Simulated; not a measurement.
# Dielectric screening across 1T-BiSI under bismuthene

1T-BiSI under bismuthene in a weak electric field along the normal (PBE-D3(BJ) in the unnamed code), with the atoms held in place. The curve is the change of the local field over that of the applied one, averaged over planes and then over 2.5 Å along z; ticks mark the 5 atomic layers.

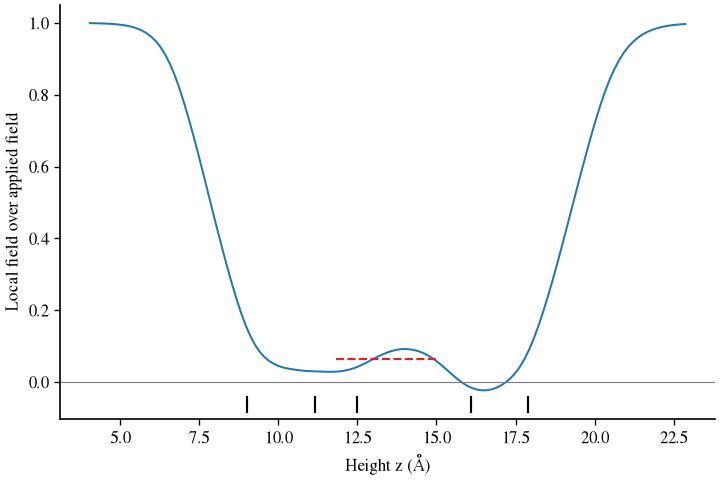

At the edges of the plot the field comes close to the applied one. In the middle it averages 0.06 of the applied field (dashed), whose inverse, about 15, is a rough figure for the permittivity of the interior across the layers, from the electrons alone since the atoms are held. It isn't uniform: in the inner half of that range it swings between 0.05 and 0.09, weakest within the layers, where the electrons are, and strongest in the gaps between them. Both sheets share one cell in the plane, so at least one of them is strained.

Values given without a source come from calculations.

Measured cost of this study's runs, whether or not they are used above (unnamed code, PBE-D3(BJ), Bi3SI, 5 atoms, k-mesh 12×12×1, cutoff 420 eV), all on 4 threads of AMD EPYC 9R45 (Zen 5), shared host:

| run | runs | wall time |
| --- | --- | --- |
| SCF, bands and DOS | 2 | 11 s each |
| SCF and bands | 4 | 6.5 to 6.6 s each |
